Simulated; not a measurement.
```xyz
10
charge 0, multiplicity 1
B    -0.4782    0.6896   -0.3776
C     0.5851    0.1797   -1.3906
F    -1.7237    0.2306   -0.3712
F    -0.2399    1.7035    0.4452
H     0.1897   -0.2105    2.7088
S     0.2344   -1.3227    1.9592
H     1.6000    0.3070   -1.0130
H     0.4247   -0.8657   -1.6558
H     0.5052    0.7656   -2.3140
H    -1.0977   -1.4770    2.0088
```

The geometry was computed by an optimisation with PBE0-D4/def2-TZVP.

Describe the molecule in this file.

Formula CH5BF2S. Judged by distances it falls into 2 fragments: CH3BF2, H2S. The point group is Cs. Coordination: 1 B trigonal planar; 1 C tetrahedral; 1 S bent.

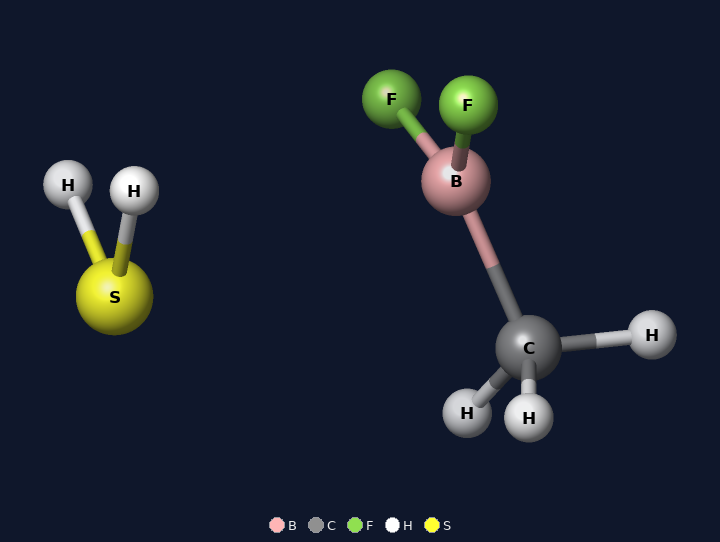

Timing: the PBE-D4/def2-SVP run behind this (10 atoms in its input) took 1.1 s of wall time on 4 threads of Arm Neoverse N1. The host was shared with other jobs. The program was a development build.
